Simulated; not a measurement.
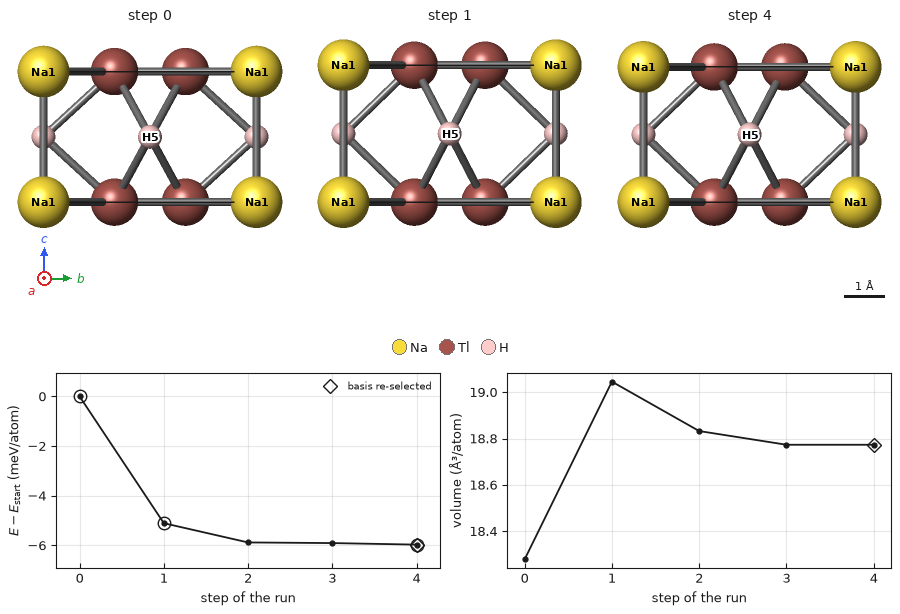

Frames of a relaxation of crystalline NaTl2H3 (built on the YB2Ru3-191 type type), marked on the history of the run. Style: ball-and-stick. Shown: the cell of the calculation, along the a axis.

Level of theory: DFT, r2SCAN+rVV10, plane waves, PAW.

Input
```yaml
crystal:
  lattice:
    - [6.2022344452, 2.9e-09, 0.0]
    - [-3.1011172251, 5.3712925883, 0.0]
    - [0.0, 0.0, 3.2919682182]
  atoms:
    - { symbol: Na, position: [0.0, 0.0, 0.0] }
    - { symbol: Tl, position: [0.3333333333, 0.6666666667, 0.0] }
    - { symbol: Tl, position: [0.6666666667, 0.3333333333, 0.0] }
    - { symbol: H, position: [0.5, 0.0, 0.5] }
    - { symbol: H, position: [0.0, 0.5, 0.5] }
    - { symbol: H, position: [0.5, 0.5, 0.5] }
kpoints:
  mp_grid: { grid: [6, 6, 8] }
hamiltonian:
  xc: r2scan
  dispersion: rvv10
scf:
  occupations: { method: fermi_dirac, width: 0.03 }
relax:
  f_tol: 0.01
  cell: {}
  max_steps: 120
```

Launched with:
```bash
dft run input.yaml --threads 2 --pin off --max-ram 2211MiB --backend cpu --events-out ev --progress --plain --runs-dir out
```

Q: Describe the path.

A: The atoms keep their places relative to the cell (all moves are under 0.005 Å). The drawn cell changes as follows: a = b 6.202 → 6.177 Å (−0.4 %), c 3.292 → 3.409 Å (+3.6 %); the volume changes by +2.7 %. Some distances before and after: Na1–Na1 3.292 → 3.409 Å, Tl2–H4 2.432 → 2.467 Å, Na1–Tl2 3.581 → 3.566 Å. The space group stays P6/mmm (No. 191). Over 3 accepted moves (4 points after the start) the energy falls by 6.0 meV per atom. All forces vanish by symmetry, so only the cell relaxes. Pressure: 1.14 GPa at the start and −0.01 GPa at the end. At 1 point the geometry stayed and the basis and grid were re-selected for the new cell (energy shift of 0.1 meV per atom at most each time). From step 0 to 1: volume +4.2 %, energy −5.1 meV per atom. From step 1 to 4: volume −1.4 %, energy −0.9 meV per atom.

Cost: the r2SCAN+rVV10 relaxation behind this (6 atoms in its input) took 1.9 min of wall time on 2 threads of AMD EPYC (Zen 3), with a peak memory of 0.88 GiB. The host was shared with other jobs. The program was a development build.
